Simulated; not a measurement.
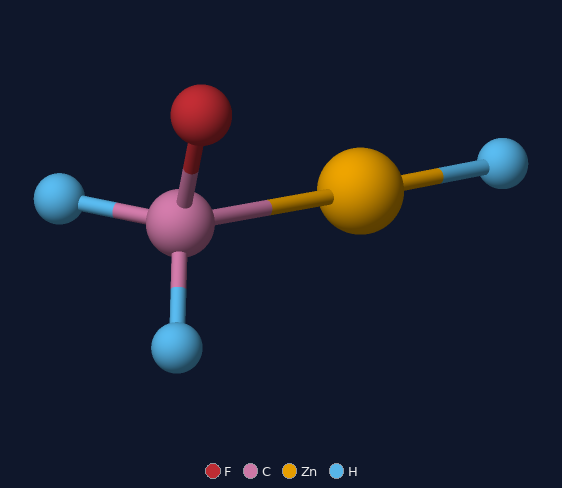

Harmonic vibrations computed with RKS PBE0-D4/def2-TZVP at a stationary point of the same level.

Minimum or transition state?

Answer. A minimum: no imaginary frequency, and the lowest mode lies at 183 cm⁻¹.

List the wavenumbers.

Answer. 12 modes: 183, 415, 459, 569, 682, 1018, 1245, 1267, 1462, 1904, 3033, 3085 cm⁻¹.

Time and hardware: the PBE0-D4/def2-TZVP vibrational analysis behind this (6 atoms in its input) took 54 s on 2 threads of Intel Xeon Platinum 8175M. The host was shared, so the time is rough. The program was a development build.
